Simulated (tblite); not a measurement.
# AlF (charge +1): frequency calculation

System: AlF, charge +1, multiplicity 2.
Method: GFN2-xTB harmonic vibrations, gas phase (tblite 0.8.0).

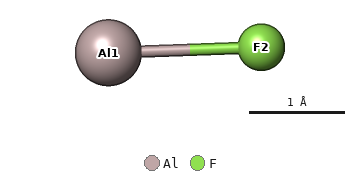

*The structure as given in the input (ball-and-stick view, seen at a tilt; atoms are numbered from 1 in the order of the input). Sticks mark near contacts.*

Results in brief:

| quantity | value |
| --- | --- |
| outcome | converged |
| total energy | −144.0667 eV |
| zero-point energy | 1.2210 kcal/mol |
| hardware | 1 CPU thread, shared host |
| peak memory | 0.38 GiB |

Input:
```
{"job": {"kind": "ir", "xc": "GFN2-xTB", "basis": "xTB"}, "charge": 1, "multiplicity": 2}
Al     0.292676     0.475375    -0.025269
F     -1.054789     1.362635    -0.061398
```

The first line tells a small driver script what to run in tblite; the rest is the geometry in Å.

Launch command:
```bash
OMP_NUM_THREADS=1 python <driver script> task.json out
```

The program's output:
```
mode    cm-1     km/mol
  1     854.1     20.24
ZPE 5.109  H(298)-E 13.954  G(298)-E -51.713 kJ/mol  S 220.25 J/(mol K)
```

Timing: the GFN2-xTB harmonic vibrations run behind this (2 atoms in its input) took 0.05 s (wall time) on one thread of Arm Neoverse V1. The machine was shared with other jobs, which can slow a run.
